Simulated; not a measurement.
# Bands of 1T-CaBr₂ 4 layers along high-symmetry lines

1T-CaBr₂ 4 layers, a = 4.213 Å in the plane. The plot shows bands taken from a PBE calculation by the program (a plane-wave cutoff of 420 eV and 12 × 12 × 1 k-points). Zero is the top of the valence band.

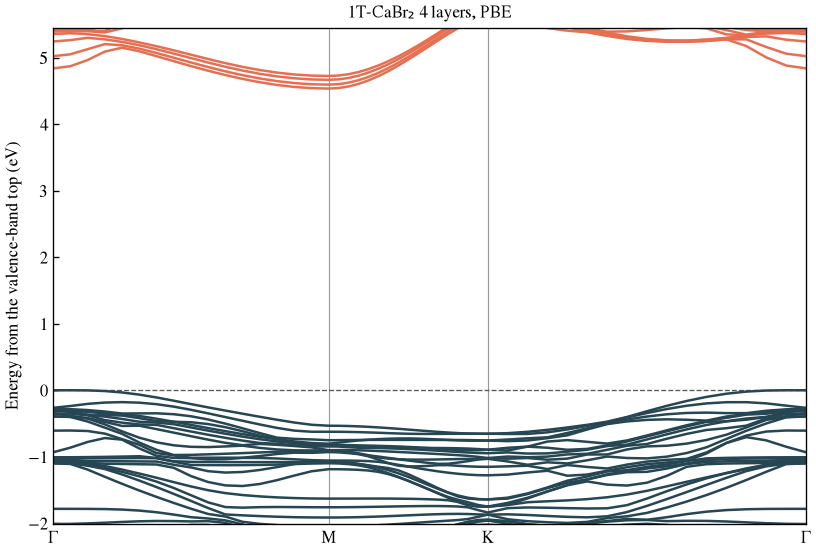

Along this path the valence-band top lies at Γ and the conduction-band bottom at M. That makes an indirect gap of 4.54 eV. Vertical transitions start at 4.84 eV, at Γ. Gaps from PBE tend to fall short of measured ones, often by a third or more. The run leaves out spin–orbit coupling, which splits some of these bands by up to a few tenths of an eV.

| point | highest filled (eV) | lowest empty (eV) | difference (eV) |
| --- | --- | --- | --- |
| Γ | 0.00 | 4.84 | 4.84 |
| M | −0.53 | 4.54 | 5.07 |
| K | −0.65 | 5.59 | 6.24 |

Some of these levels lie outside the frame of the plot.

Run time: 35 s on 4 threads of Intel Xeon Platinum 8488C (Sapphire Rapids), shared host (SCF, bands and DOS, PBE-D3(BJ), CaBr2, 12 atoms, k-mesh 12×12×1, cutoff 420 eV).
